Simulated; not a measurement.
# A thicker film of InP (110) from two thinner ones

In a field along its normal an insulating film takes a dipole p. Written as a length, p/(ε₀AE), it should grow by 1 − 1/ε for each ångström added.

Set-up. Plane waves with PAW datasets (the program's set soft_2), PBEsol; zincblende films relaxed at a bulk in-plane lattice constant near the measured one, then held in weak fields of both signs with a dipole correction (A is the cell's area, E the outer field).

| run | distance between the outer atoms (Å) | p/(ε₀AE) (Å) |
| --- | --- | --- |
| 5 units | 8.776 | 10.037 |
| 8 units | 15.037 | 15.736 |
| 12 units | 23.356 | ? |

**Question.** What value belongs in the row marked “?”, and how far can the other rows tell?

Two rows fix a line: slope = (15.736 − 10.037) / (15.037 − 8.776) = 0.9102, intercept 2.0492. That slope means ε = 1/(1 − 0.9102) = 11.14. At 23.356 it gives 0.9102 × 23.356 + 2.0492 = 23.308 Å, beyond the rows fitted. Rounding of the rows alone allows about ±0.003 Å there; two rows can't show whether the line holds.

The run itself gives 23.339 Å: a miss of +0.031 Å, or 0.1 % of the value. The length is met to within 1 %, though ε is more sensitive than the length: the two thickest films give ε = 11.62.

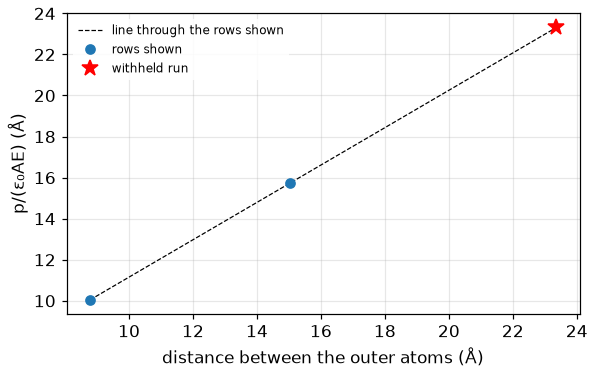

The fit and the withheld run.

Caveats: This is the electronic response alone. A unit is one step of the cut along the normal (a plane, a pair of planes or a cell), and the layers relax along it, away from their bulk spacing where the functional's lattice constant differs from the one held.

Measured cost of this study's runs, whether or not they are used above (PBEsol, InP, k-mesh 8×6×1, cutoff 420 eV), all on 4 threads of Arm Neoverse V1, shared host:

| run | atoms | runs | wall time |
| --- | --- | --- | --- |
| relaxation of atoms | 10 | 3 | 63 s to 2.3 min each |
| SCF | 10 | 3 | 28 to 34 s each |
| relaxation of atoms | 16 | 1 | 5.3 min |
| SCF | 16 | 3 | 73 to 85 s each |
| relaxation of atoms | 24 | 3 | 5.5 to 10 min each |
| SCF and DOS | 24 | 1 | 2.6 min |
| SCF | 24 | 2 | 3 to 3.1 min each |
